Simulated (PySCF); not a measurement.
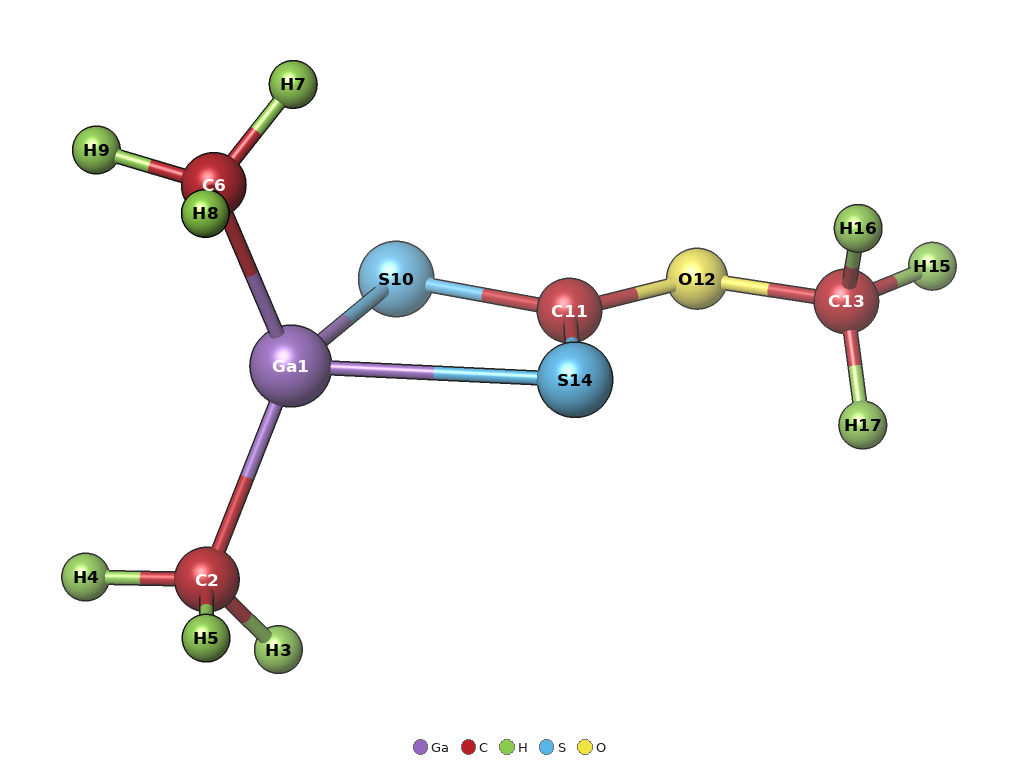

Atoms fade into the background with distance from the viewer. The geometry was computed by an optimisation with PBE0-D3(BJ)/def2-SVP. No frequency run is at hand to confirm it as a minimum.

> How is the 4-membered ring Ga1–S10–C11–S14 puckered?

It is planar. The Cremer–Pople amplitude Q is 0.02 Å.

> Give the torsion angles round the ring, beginning with the bond from its second to its third atom.

1°, −1°, 1°, −1°.

Run time: the PBE0-D3(BJ)/def2-SVP geometry optimisation behind this took 5.3 min of wall time on one thread of Arm Neoverse N1. Shared host.
